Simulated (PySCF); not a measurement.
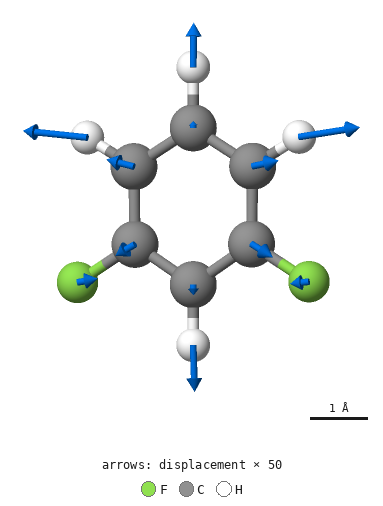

A relaxation of C$_{6}$H$_{4}$F$_{2}$. The starting structure is drawn; blue arrows show the displacements, 50 times their true length. The two geometries are superimposed by the best rigid fit.

The picture is a ball-and-stick view, seen at a tilt.

The start comes from GFN2-xTB.

Theory: PBE0-D3(BJ)/def2-SVP geometry optimisation, gas phase (PySCF). 

Q: Atoms of which element are displaced furthest, and by how much?

A: Hydrogen: up to 0.025 Å, against 0.011 Å for carbon.

Q: Describe the change and its energy.

A: The energy falls by 3.12 kJ/mol in 4 geometry steps. Largest force component: 0.81 eV/Å at the start, 0.011 eV/Å at the end. An H atom moves most after the best rigid fit: 0.025 Å. By element the largest moves are H 0.025 Å, C 0.011 Å, F 0.008 Å. Among the contacts that change: C–F 1.345 → 1.330 Å, C–H 1.078 → 1.091 Å, C–C 1.383 → 1.390 Å.

The PBE0-D3(BJ)/def2-SVP geometry optimisation behind this (12 atoms in its input) took 29 s of wall time on one thread (processor not recorded).
